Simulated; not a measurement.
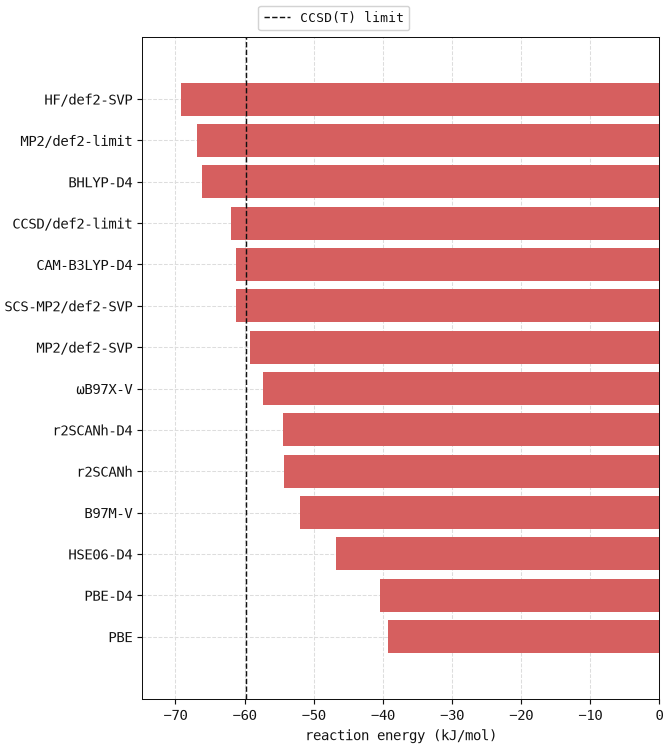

Electronic reaction energy of CH₈BNSi (CNB[SiH3]) + BNH₄O (NBO) → BSiNH₆O (OBN[SiH3]) + CH₆BN (BNC) (SMILES in brackets) at several levels (functionals in def2-TZVPP unless a basis is named), isolated molecules at PBE0-D4 triple-zeta geometries, minima by their frequencies, no zero-point or thermal terms. The line is frozen-core CCSD(T) at the basis limit (MP2 extrapolated from triple and quadruple zeta, plus CCSD(T) less MP2 in a smaller set). No dispersion term is added to r2SCANh and PBE. The distance of HF/def2-SVP, SCS-MP2/def2-SVP and MP2/def2-SVP to the limit includes basis error.

Question: What do zero-point energy and temperature add?

Answer: Zero-point change −2.1 kJ/mol; at 298.15 K and 1 bar the CCSD(T) limit plus thermal terms gives an enthalpy of reaction of −62.9 and a free energy of −61.3 kJ/mol (harmonic PBE0-D4 modes, ideal gas).

Question: Give the values.

Answer:
```tsv
level	kJ/mol	less CCSD(T) limit
HF/def2-SVP	−69.2	−9.5
MP2/def2-limit	−66.9	−7.2
BHLYP-D4	−66.2	−6.5
CCSD/def2-limit	−61.9	−2.2
CAM-B3LYP-D4	−61.3	−1.6
SCS-MP2/def2-SVP	−61.2	−1.5
MP2/def2-SVP	−59.2	0.5
ωB97X-V	−57.4	2.4
r2SCANh-D4	−54.4	5.3
r2SCANh	−54.3	5.4
B97M-V	−52.0	7.7
HSE06-D4	−46.7	13.0
PBE-D4	−40.4	19.4
PBE	−39.3	20.5
CCSD(T) limit	−59.7	0.0
```

Known limits of this run: one conformer of each flexible molecule.
